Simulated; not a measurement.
## BH2BrCl2: molecular dynamics (part 1 of 5)

System: BH2BrCl2.
Method: RKS PBE/def2-SVP.

It belongs to a series of runs on one base structure; here: dynamics from the highest image of the converged band. Figures and captions count atoms from 1; the log counts them from 0 in places.

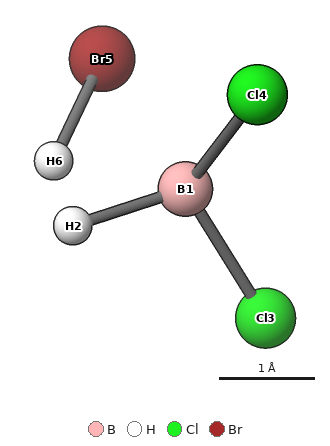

The structure as given in the input (ball-and-stick view, seen at a tilt; atoms are numbered from 1 in the order of the input).

**Input**
```yaml
crystal:
  periodic: [false, false, false]
  atoms:
    - { symbol: B, position_ang: [0.014858, -0.240572, 0.071373] }
    - { symbol: H, position_ang: [0.012087, 0.193153, 1.306515] }
    - { symbol: Cl, position_ang: [1.551011, 0.180102, -0.704156] }
    - { symbol: Cl, position_ang: [-1.547337, 0.11003, -0.686707] }
    - { symbol: Br, position_ang: [0.068577, -2.451106, 0.730622] }
    - { symbol: H, position_ang: [0.036805, -0.876906, 1.401553] }
basis:
  gaussian: { orbitals: def2-SVP }
hamiltonian:
  xc: pbe
md:
  timestep: 0.5
  n_steps: 200
  ensemble: nve
  temperature: 300.0
  initial_velocities: maxwell_boltzmann
  seed: 8924
```

Machine: 2 threads of Arm Neoverse V2, 24 GiB of memory available, shared host.

Launch command:
```bash
dft run input.yaml --threads 2 --pin off --max-ram 3072MiB --backend cpu --events-out ev --progress --plain --runs-dir out
```

**What the program printed**
```
Engine: dft, aarch64-unknown-linux-gnu
Functional definition: PBE
  parameter kappa = 0.804
  parameter beta = 0.06672455060314922
  exchange = pbe_x(kappa = kappa, mu = beta*pi^2/3)
  correlation = pbe_c(beta = beta)
1005 factors; their error is unknown
mean field evaluation 1: about -95762.0830 eV, gradient 1.9e1 eV
mean field evaluation 2: about -95760.3166 eV, gradient 3.0e1 eV
mean field evaluation 4: about -95763.0649 eV, gradient 8.6e-1 eV
mean field evaluation 8: about -95762.9881 eV, gradient 1.1e-1 eV
mean field evaluation 16: about -95762.9882 eV, gradient 5.0e-5 eV
mean field -95762.98816308 eV, -3519.2249045086 hartree, gradient 5.0e-5 eV, S^2 0.000000; 0 other end points of the search recorded, 0 dependent functions left out
the calculation of the forces begins
reference -95762.98818981 eV, -3519.2249054907 hartree; 38, 38 occupied and 54, 54 virtual orbitals, 1005 factors
md step     0: t =     0.00 fs  T =   300.0 K  F+E_penalty+E_count = -95762.98816308 eV  E_kin = 0.155112 eV  conserved = -95762.83305108 eV  (25 SCF iters)
these checks for a lower state are left out or cut short: starts, cluster_reference, orbital_swaps, neighbouring_geometries, increment
1005 factors; their error is unknown
mean field -95762.98598955 eV, -3519.2248246328 hartree, gradient 2.7e-5 eV, S^2 0.000000; 0 other end points of the search recorded, 0 dependent functions left out
the calculation of the forces begins
reference -95762.98601628 eV, -3519.2248256149 hartree; 38, 38 occupied and 54, 54 virtual orbitals, 1005 factors
md step     1: t =     0.50 fs  T =   295.8 K  F+E_penalty+E_count = -95762.98598955 eV  E_kin = 0.152947 eV  conserved = -95762.83304216 eV  (30 SCF iters)
[... from here on the SCF iterations and repeated set-up lines of each step are left out, up to the last step ...]
md step     2: t =     1.00 fs  T =   283.6 K  F+E_penalty+E_count = -95762.97964162 eV  E_kin = 0.146638 eV  conserved = -95762.83300360 eV  (29 SCF iters)
md step     3: t =     1.50 fs  T =   264.6 K  F+E_penalty+E_count = -95762.96975190 eV  E_kin = 0.136812 eV  conserved = -95762.83294025 eV  (30 SCF iters)
md step     4: t =     2.00 fs  T =   240.8 K  F+E_penalty+E_count = -95762.95734258 eV  E_kin = 0.124483 eV  conserved = -95762.83285988 eV  (30 SCF iters)
md step     5: t =     2.50 fs  T =   214.5 K  F+E_penalty+E_count = -95762.94370210 eV  E_kin = 0.110930 eV  conserved = -95762.83277222 eV  (30 SCF iters)
md step     6: t =     3.00 fs  T =   188.7 K  F+E_penalty+E_count = -95762.93023083 eV  E_kin = 0.097543 eV  conserved = -95762.83268773 eV  (29 SCF iters)
md step     7: t =     3.50 fs  T =   165.7 K  F+E_penalty+E_count = -95762.91827490 eV  E_kin = 0.085658 eV  conserved = -95762.83261668 eV  (30 SCF iters)
md step     8: t =     4.00 fs  T =   147.8 K  F+E_penalty+E_count = -95762.90896615 eV  E_kin = 0.076399 eV  conserved = -95762.83256742 eV  (31 SCF iters)
md step     9: t =     4.50 fs  T =   136.4 K  F+E_penalty+E_count = -95762.90308901 eV  E_kin = 0.070543 eV  conserved = -95762.83254589 eV  (30 SCF iters)
md step    10: t =     5.00 fs  T =   132.4 K  F+E_penalty+E_count = -95762.90098897 eV  E_kin = 0.068435 eV  conserved = -95762.83255440 eV  (31 SCF iters)
md step    11: t =     5.50 fs  T =   135.3 K  F+E_penalty+E_count = -95762.90253739 eV  E_kin = 0.069946 eV  conserved = -95762.83259125 eV  (32 SCF iters)
md step    12: t =     6.00 fs  T =   144.1 K  F+E_penalty+E_count = -95762.90716048 eV  E_kin = 0.074510 eV  conserved = -95762.83265054 eV  (30 SCF iters)
md step    13: t =     6.50 fs  T =   157.1 K  F+E_penalty+E_count = -95762.91393394 eV  E_kin = 0.081212 eV  conserved = -95762.83272243 eV  (32 SCF iters)
md step    14: t =     7.00 fs  T =   172.0 K  F+E_penalty+E_count = -95762.92173658 eV  E_kin = 0.088942 eV  conserved = -95762.83279493 eV  (32 SCF iters)
md step    15: t =     7.50 fs  T =   186.8 K  F+E_penalty+E_count = -95762.92944245 eV  E_kin = 0.096588 eV  conserved = -95762.83285482 eV  (31 SCF iters)
md step    16: t =     8.00 fs  T =   199.7 K  F+E_penalty+E_count = -95762.93612454 eV  E_kin = 0.103234 eV  conserved = -95762.83289078 eV  (27 SCF iters)
md step    17: t =     8.50 fs  T =   209.5 K  F+E_penalty+E_count = -95762.94122805 eV  E_kin = 0.108332 eV  conserved = -95762.83289601 eV  (31 SCF iters)
md step    18: t =     9.00 fs  T =   216.2 K  F+E_penalty+E_count = -95762.94467166 eV  E_kin = 0.111801 eV  conserved = -95762.83287050 eV  (32 SCF iters)
md step    19: t =     9.50 fs  T =   220.5 K  F+E_penalty+E_count = -95762.94684251 eV  E_kin = 0.114020 eV  conserved = -95762.83282242 eV  (30 SCF iters)
md step    20: t =    10.00 fs  T =   223.8 K  F+E_penalty+E_count = -95762.94847150 eV  E_kin = 0.115706 eV  conserved = -95762.83276546 eV  (29 SCF iters)
md step    21: t =    10.50 fs  T =   227.6 K  F+E_penalty+E_count = -95762.95041650 eV  E_kin = 0.117700 eV  conserved = -95762.83271626 eV  (30 SCF iters)
md step    22: t =    11.00 fs  T =   233.5 K  F+E_penalty+E_count = -95762.95340833 eV  E_kin = 0.120720 eV  conserved = -95762.83268860 eV  (30 SCF iters)
md step    23: t =    11.50 fs  T =   242.1 K  F+E_penalty+E_count = -95762.95784054 eV  E_kin = 0.125152 eV  conserved = -95762.83268891 eV  (29 SCF iters)
md step    24: t =    12.00 fs  T =   253.3 K  F+E_penalty+E_count = -95762.96367042 eV  E_kin = 0.130956 eV  conserved = -95762.83271447 eV  (30 SCF iters)
md step    25: t =    12.50 fs  T =   266.3 K  F+E_penalty+E_count = -95762.97046029 eV  E_kin = 0.137705 eV  conserved = -95762.83275505 eV  (29 SCF iters)
md step    26: t =    13.00 fs  T =   279.9 K  F+E_penalty+E_count = -95762.97753580 eV  E_kin = 0.144739 eV  conserved = -95762.83279676 eV  (29 SCF iters)
md step    27: t =    13.50 fs  T =   292.8 K  F+E_penalty+E_count = -95762.98420038 eV  E_kin = 0.151374 eV  conserved = -95762.83282652 eV  (30 SCF iters)
md step    28: t =    14.00 fs  T =   303.8 K  F+E_penalty+E_count = -95762.98993592 eV  E_kin = 0.157099 eV  conserved = -95762.83283676 eV  (30 SCF iters)
md step    29: t =    14.50 fs  T =   312.8 K  F+E_penalty+E_count = -95762.99453184 eV  E_kin = 0.161707 eV  conserved = -95762.83282480 eV  (29 SCF iters)
md step    30: t =    15.00 fs  T =   319.8 K  F+E_penalty+E_count = -95762.99812762 eV  E_kin = 0.165334 eV  conserved = -95762.83279392 eV  (30 SCF iters)
md step    31: t =    15.50 fs  T =   325.7 K  F+E_penalty+E_count = -95763.00116973 eV  E_kin = 0.168419 eV  conserved = -95762.83275058 eV  (30 SCF iters)
md step    32: t =    16.00 fs  T =   331.9 K  F+E_penalty+E_count = -95763.00431255 eV  E_kin = 0.171609 eV  conserved = -95762.83270378 eV  (30 SCF iters)
md step    33: t =    16.50 fs  T =   339.7 K  F+E_penalty+E_count = -95763.00828642 eV  E_kin = 0.175624 eV  conserved = -95762.83266205 eV  (30 SCF iters)
md step    34: t =    17.00 fs  T =   350.3 K  F+E_penalty+E_count = -95763.01376208 eV  E_kin = 0.181129 eV  conserved = -95762.83263350 eV  (30 SCF iters)
md step    35: t =    17.50 fs  T =   364.8 K  F+E_penalty+E_count = -95763.02122471 eV  E_kin = 0.188600 eV  conserved = -95762.83262466 eV  (27 SCF iters)
md step    36: t =    18.00 fs  T =   383.4 K  F+E_penalty+E_count = -95763.03087223 eV  E_kin = 0.198232 eV  conserved = -95762.83263987 eV  (29 SCF iters)
md step    37: t =    18.50 fs  T =   405.9 K  F+E_penalty+E_count = -95763.04254745 eV  E_kin = 0.209867 eV  conserved = -95762.83268077 eV  (29 SCF iters)
md step    38: t =    19.00 fs  T =   431.2 K  F+E_penalty+E_count = -95763.05571513 eV  E_kin = 0.222970 eV  conserved = -95762.83274522 eV  (29 SCF iters)
md step    39: t =    19.50 fs  T =   457.7 K  F+E_penalty+E_count = -95763.06949739 eV  E_kin = 0.236671 eV  conserved = -95762.83282675 eV  (28 SCF iters)
md step    40: t =    20.00 fs  T =   483.3 K  F+E_penalty+E_count = -95763.08277698 eV  E_kin = 0.249863 eV  conserved = -95762.83291412 eV  (27 SCF iters)
md step    41: t =    20.50 fs  T =   505.5 K  F+E_penalty+E_count = -95763.09437107 eV  E_kin = 0.261379 eV  conserved = -95762.83299255 eV  (27 SCF iters)
md step    42: t =    21.00 fs  T =   522.6 K  F+E_penalty+E_count = -95763.10325986 eV  E_kin = 0.270214 eV  conserved = -95762.83304555 eV  (27 SCF iters)
md step    43: t =    21.50 fs  T =   533.4 K  F+E_penalty+E_count = -95763.10883473 eV  E_kin = 0.275776 eV  conserved = -95762.83305857 eV  (27 SCF iters)
md step    44: t =    22.00 fs  T =   537.8 K  F+E_penalty+E_count = -95763.11111166 eV  E_kin = 0.278088 eV  conserved = -95762.83302349 eV  (27 SCF iters)
md step    45: t =    22.50 fs  T =   537.5 K  F+E_penalty+E_count = -95763.11084911 eV  E_kin = 0.277908 eV  conserved = -95762.83294127 eV  (27 SCF iters)
md step    46: t =    23.00 fs  T =   535.2 K  F+E_penalty+E_count = -95763.10952099 eV  E_kin = 0.276697 eV  conserved = -95762.83282442 eV  (26 SCF iters)
md step    47: t =    23.50 fs  T =   534.6 K  F+E_penalty+E_count = -95763.10910907 eV  E_kin = 0.276411 eV  conserved = -95762.83269783 eV  (26 SCF iters)
md step    48: t =    24.00 fs  T =   539.8 K  F+E_penalty+E_count = -95763.11170327 eV  E_kin = 0.279106 eV  conserved = -95762.83259678 eV  (26 SCF iters)
md step    49: t =    24.50 fs  T =   553.9 K  F+E_penalty+E_count = -95763.11894921 eV  E_kin = 0.286390 eV  conserved = -95762.83255905 eV  (26 SCF iters)
md step    50: t =    25.00 fs  T =   578.0 K  F+E_penalty+E_count = -95763.13147356 eV  E_kin = 0.298864 eV  conserved = -95762.83260943 eV  (27 SCF iters)
md step    51: t =    25.50 fs  T =   610.7 K  F+E_penalty+E_count = -95763.14851552 eV  E_kin = 0.315771 eV  conserved = -95762.83274466 eV  (25 SCF iters)
md step    52: t =    26.00 fs  T =   648.0 K  F+E_penalty+E_count = -95763.16798620 eV  E_kin = 0.335057 eV  conserved = -95762.83292925 eV  (25 SCF iters)
md step    53: t =    26.50 fs  T =   684.5 K  F+E_penalty+E_count = -95763.18701499 eV  E_kin = 0.353907 eV  conserved = -95762.83310773 eV  (24 SCF iters)
md step    54: t =    27.00 fs  T =   714.8 K  F+E_penalty+E_count = -95763.20279737 eV  E_kin = 0.369570 eV  conserved = -95762.83322759 eV  (25 SCF iters)
md step    55: t =    27.50 fs  T =   735.2 K  F+E_penalty+E_count = -95763.21340482 eV  E_kin = 0.380146 eV  conserved = -95762.83325866 eV  (25 SCF iters)
md step    56: t =    28.00 fs  T =   744.7 K  F+E_penalty+E_count = -95763.21826387 eV  E_kin = 0.385063 eV  conserved = -95762.83320041 eV  (27 SCF iters)
md step    57: t =    28.50 fs  T =   744.9 K  F+E_penalty+E_count = -95763.21819374 eV  E_kin = 0.385119 eV  conserved = -95762.83307473 eV  (24 SCF iters)
md step    58: t =    29.00 fs  T =   739.2 K  F+E_penalty+E_count = -95763.21508609 eV  E_kin = 0.382171 eV  conserved = -95762.83291466 eV  (25 SCF iters)
md step    59: t =    29.50 fs  T =   732.3 K  F+E_penalty+E_count = -95763.21139600 eV  E_kin = 0.378641 eV  conserved = -95762.83275493 eV  (24 SCF iters)
md step    60: t =    30.00 fs  T =   729.1 K  F+E_penalty+E_count = -95763.20960418 eV  E_kin = 0.376981 eV  conserved = -95762.83262359 eV  (24 SCF iters)
md step    61: t =    30.50 fs  T =   733.4 K  F+E_penalty+E_count = -95763.21176251 eV  E_kin = 0.379222 eV  conserved = -95762.83254056 eV  (24 SCF iters)
md step    62: t =    31.00 fs  T =   747.8 K  F+E_penalty+E_count = -95763.21916717 eV  E_kin = 0.386650 eV  conserved = -95762.83251687 eV  (24 SCF iters)
md step    63: t =    31.50 fs  T =   772.9 K  F+E_penalty+E_count = -95763.23217290 eV  E_kin = 0.399618 eV  conserved = -95762.83255530 eV  (24 SCF iters)
md step    64: t =    32.00 fs  T =   807.5 K  F+E_penalty+E_count = -95763.25014466 eV  E_kin = 0.417494 eV  conserved = -95762.83265059 eV  (24 SCF iters)
md step    65: t =    32.50 fs  T =   848.6 K  F+E_penalty+E_count = -95763.27154259 eV  E_kin = 0.438753 eV  conserved = -95762.83278931 eV  (24 SCF iters)
md step    66: t =    33.00 fs  T =   892.0 K  F+E_penalty+E_count = -95763.29413886 eV  E_kin = 0.461188 eV  conserved = -95762.83295045 eV  (25 SCF iters)
md step    67: t =    33.50 fs  T =   932.7 K  F+E_penalty+E_count = -95763.31535869 eV  E_kin = 0.482252 eV  conserved = -95762.83310667 eV  (25 SCF iters)
md step    68: t =    34.00 fs  T =   966.1 K  F+E_penalty+E_count = -95763.33272147 eV  E_kin = 0.499494 eV  conserved = -95762.83322741 eV  (25 SCF iters)
md step    69: t =    34.50 fs  T =   988.4 K  F+E_penalty+E_count = -95763.34432692 eV  E_kin = 0.511042 eV  conserved = -95762.83328495 eV  (25 SCF iters)
md step    70: t =    35.00 fs  T =   998.1 K  F+E_penalty+E_count = -95763.34929494 eV  E_kin = 0.516034 eV  conserved = -95762.83326062 eV  (25 SCF iters)
md step    71: t =    35.50 fs  T =   995.9 K  F+E_penalty+E_count = -95763.34805449 eV  E_kin = 0.514902 eV  conserved = -95762.83315213 eV  (25 SCF iters)
md step    72: t =    36.00 fs  T =   985.2 K  F+E_penalty+E_count = -95763.34237851 eV  E_kin = 0.509402 eV  conserved = -95762.83297674 eV  (25 SCF iters)
md step    73: t =    36.50 fs  T =   971.5 K  F+E_penalty+E_count = -95763.33509832 eV  E_kin = 0.502325 eV  conserved = -95762.83277377 eV  (25 SCF iters)
md step    74: t =    37.00 fs  T =   961.0 K  F+E_penalty+E_count = -95763.32947493 eV  E_kin = 0.496875 eV  conserved = -95762.83260002 eV  (25 SCF iters)
md step    75: t =    37.50 fs  T =   958.9 K  F+E_penalty+E_count = -95763.32830788 eV  E_kin = 0.495793 eV  conserved = -95762.83251498 eV  (25 SCF iters)
md step    76: t =    38.00 fs  T =   967.9 K  F+E_penalty+E_count = -95763.33301687 eV  E_kin = 0.500460 eV  conserved = -95762.83255689 eV  (25 SCF iters)
md step    77: t =    38.50 fs  T =   987.0 K  F+E_penalty+E_count = -95763.34305881 eV  E_kin = 0.510338 eV  conserved = -95762.83272087 eV  (25 SCF iters)
md step    78: t =    39.00 fs  T =  1011.6 K  F+E_penalty+E_count = -95763.35600049 eV  E_kin = 0.523045 eV  conserved = -95762.83295546 eV  (26 SCF iters)
md step    79: t =    39.50 fs  T =  1035.0 K  F+E_penalty+E_count = -95763.36829560 eV  E_kin = 0.535113 eV  conserved = -95762.83318267 eV  (25 SCF iters)
md step    80: t =    40.00 fs  T =  1050.5 K  F+E_penalty+E_count = -95763.37646272 eV  E_kin = 0.543130 eV  conserved = -95762.83333262 eV  (25 SCF iters)
md step    81: t =    40.50 fs  T =  1053.7 K  F+E_penalty+E_count = -95763.37816603 eV  E_kin = 0.544798 eV  conserved = -95762.83336803 eV  (26 SCF iters)
md step    82: t =    41.00 fs  T =  1043.5 K  F+E_penalty+E_count = -95763.37281110 eV  E_kin = 0.539520 eV  conserved = -95762.83329098 eV  (25 SCF iters)
md step    83: t =    41.50 fs  T =  1022.0 K  F+E_penalty+E_count = -95763.36154376 eV  E_kin = 0.528411 eV  conserved = -95762.83313304 eV  (25 SCF iters)
md step    84: t =    42.00 fs  T =   993.8 K  F+E_penalty+E_count = -95763.34679222 eV  E_kin = 0.513855 eV  conserved = -95762.83293743 eV  (25 SCF iters)
md step    85: t =    42.50 fs  T =   964.8 K  F+E_penalty+E_count = -95763.33160222 eV  E_kin = 0.498856 eV  conserved = -95762.83274625 eV  (25 SCF iters)
md step    86: t =    43.00 fs  T =   940.7 K  F+E_penalty+E_count = -95763.31897637 eV  E_kin = 0.486385 eV  conserved = -95762.83259182 eV  (25 SCF iters)
md step    87: t =    43.50 fs  T =   926.1 K  F+E_penalty+E_count = -95763.31134798 eV  E_kin = 0.478853 eV  conserved = -95762.83249512 eV  (25 SCF iters)
md step    88: t =    44.00 fs  T =   924.0 K  F+E_penalty+E_count = -95763.31023041 eV  E_kin = 0.477764 eV  conserved = -95762.83246650 eV  (25 SCF iters)
md step    89: t =    44.50 fs  T =   935.2 K  F+E_penalty+E_count = -95763.31603838 eV  E_kin = 0.483531 eV  conserved = -95762.83250718 eV  (25 SCF iters)
md step    90: t =    45.00 fs  T =   958.2 K  F+E_penalty+E_count = -95763.32806147 eV  E_kin = 0.495451 eV  conserved = -95762.83261016 eV  (25 SCF iters)
md step    91: t =    45.50 fs  T =   989.9 K  F+E_penalty+E_count = -95763.34457491 eV  E_kin = 0.511814 eV  conserved = -95762.83276117 eV  (25 SCF iters)
md step    92: t =    46.00 fs  T =  1025.3 K  F+E_penalty+E_count = -95763.36307940 eV  E_kin = 0.530142 eV  conserved = -95762.83293762 eV  (25 SCF iters)
md step    93: t =    46.50 fs  T =  1059.0 K  F+E_penalty+E_count = -95763.38067230 eV  E_kin = 0.547563 eV  conserved = -95762.83310953 eV  (25 SCF iters)
md step    94: t =    47.00 fs  T =  1085.6 K  F+E_penalty+E_count = -95763.39453613 eV  E_kin = 0.561294 eV  conserved = -95762.83324165 eV  (25 SCF iters)
md step    95: t =    47.50 fs  T =  1100.9 K  F+E_penalty+E_count = -95763.40250227 eV  E_kin = 0.569202 eV  conserved = -95762.83329994 eV  (25 SCF iters)
md step    96: t =    48.00 fs  T =  1103.1 K  F+E_penalty+E_count = -95763.40359361 eV  E_kin = 0.570335 eV  conserved = -95762.83325908 eV  (25 SCF iters)
md step    97: t =    48.50 fs  T =  1093.3 K  F+E_penalty+E_count = -95763.39841067 eV  E_kin = 0.565296 eV  conserved = -95762.83311457 eV  (25 SCF iters)
md step    98: t =    49.00 fs  T =  1075.9 K  F+E_penalty+E_count = -95763.38919177 eV  E_kin = 0.556301 eV  conserved = -95762.83289098 eV  (25 SCF iters)
md step    99: t =    49.50 fs  T =  1057.5 K  F+E_penalty+E_count = -95763.37941662 eV  E_kin = 0.546772 eV  conserved = -95762.83264415 eV  (25 SCF iters)
md step   100: t =    50.00 fs  T =  1045.3 K  F+E_penalty+E_count = -95763.37293391 eV  E_kin = 0.540484 eV  conserved = -95762.83244996 eV  (25 SCF iters)
md step   101: t =    50.50 fs  T =  1045.2 K  F+E_penalty+E_count = -95763.37279385 eV  E_kin = 0.540415 eV  conserved = -95762.83237881 eV  (25 SCF iters)
md step   102: t =    51.00 fs  T =  1059.3 K  F+E_penalty+E_count = -95763.38017627 eV  E_kin = 0.547712 eV  conserved = -95762.83246403 eV  (25 SCF iters)
md step   103: t =    51.50 fs  T =  1085.4 K  F+E_penalty+E_count = -95763.39388341 eV  E_kin = 0.561201 eV  conserved = -95762.83268223 eV  (25 SCF iters)
md step   104: t =    52.00 fs  T =  1117.4 K  F+E_penalty+E_count = -95763.41068475 eV  E_kin = 0.577724 eV  conserved = -95762.83296094 eV  (25 SCF iters)
md step   105: t =    52.50 fs  T =  1147.3 K  F+E_penalty+E_count = -95763.42640390 eV  E_kin = 0.593194 eV  conserved = -95762.83320951 eV  (24 SCF iters)
md step   106: t =    53.00 fs  T =  1168.0 K  F+E_penalty+E_count = -95763.43728184 eV  E_kin = 0.603924 eV  conserved = -95762.83335826 eV  (25 SCF iters)
md step   107: t =    53.50 fs  T =  1175.3 K  F+E_penalty+E_count = -95763.44105723 eV  E_kin = 0.607679 eV  conserved = -95762.83337843 eV  (25 SCF iters)
md step   108: t =    54.00 fs  T =  1168.5 K  F+E_penalty+E_count = -95763.43743425 eV  E_kin = 0.604152 eV  conserved = -95762.83328243 eV  (25 SCF iters)
md step   109: t =    54.50 fs  T =  1150.4 K  F+E_penalty+E_count = -95763.42792281 eV  E_kin = 0.594814 eV  conserved = -95762.83310853 eV  (25 SCF iters)
md step   110: t =    55.00 fs  T =  1126.3 K  F+E_penalty+E_count = -95763.41526521 eV  E_kin = 0.582362 eV  conserved = -95762.83290362 eV  (25 SCF iters)
md step   111: t =    55.50 fs  T =  1102.4 K  F+E_penalty+E_count = -95763.40271413 eV  E_kin = 0.570004 eV  conserved = -95762.83270979 eV  (25 SCF iters)
md step   112: t =    56.00 fs  T =  1084.6 K  F+E_penalty+E_count = -95763.39336473 eV  E_kin = 0.560806 eV  conserved = -95762.83255834 eV  (25 SCF iters)
md step   113: t =    56.50 fs  T =  1077.6 K  F+E_penalty+E_count = -95763.38964265 eV  E_kin = 0.557174 eV  conserved = -95762.83246914 eV  (25 SCF iters)
md step   114: t =    57.00 fs  T =  1084.1 K  F+E_penalty+E_count = -95763.39297042 eV  E_kin = 0.560518 eV  conserved = -95762.83245204 eV  (25 SCF iters)
```

Run time: the PBE/def2-SVP dynamics run behind this (6 atoms in its input) needed 4.1 min of wall time on 2 threads of Arm Neoverse V2. The machine was shared with other jobs. The program was a development build.
